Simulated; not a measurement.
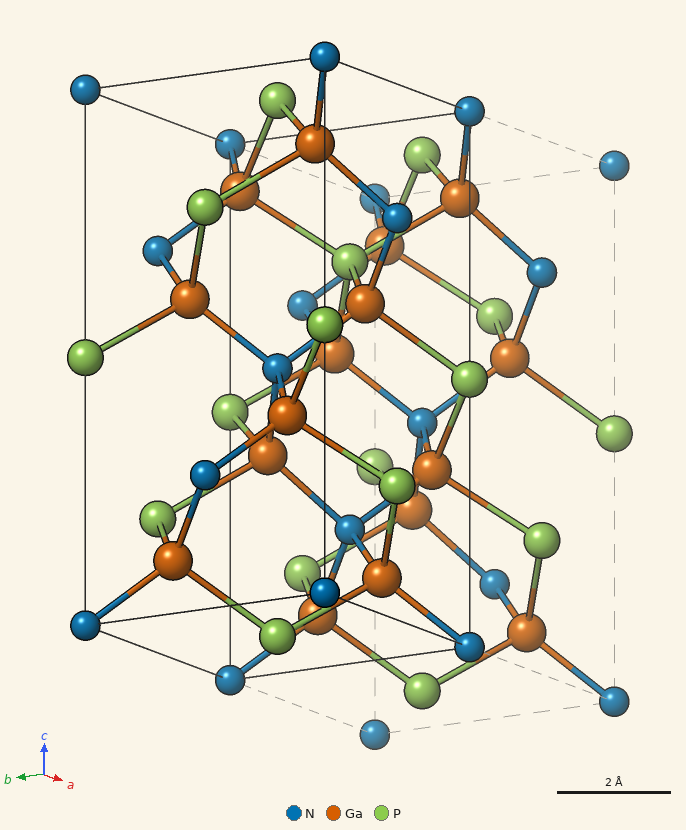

A ball-and-stick rendering, viewed from a general direction. A block of 2×1×1 cells is shown, with one conventional unit cell in solid outline.

Ga$_{2}$PN, space group I-42d (No. 122), a = 4.99 Å, b = 4.99 Å, c = 9.82 Å, α = 90.00°, β = 90.00°, γ = 90.00°.

Computed with difference of finished runs, DFT, r2SCAN, plane waves, PAW. Settings: E_cut = 500 eV.

Predict the gap.

Answer. A semiconductor at this level, with a gap of 1.77 eV.

The initial geometry was a structure type filled with these elements by a generator (whether the compound takes this form wasn't checked). Earlier steps of the study may have refined or changed the cell and positions. A calculation with the program used it as input.
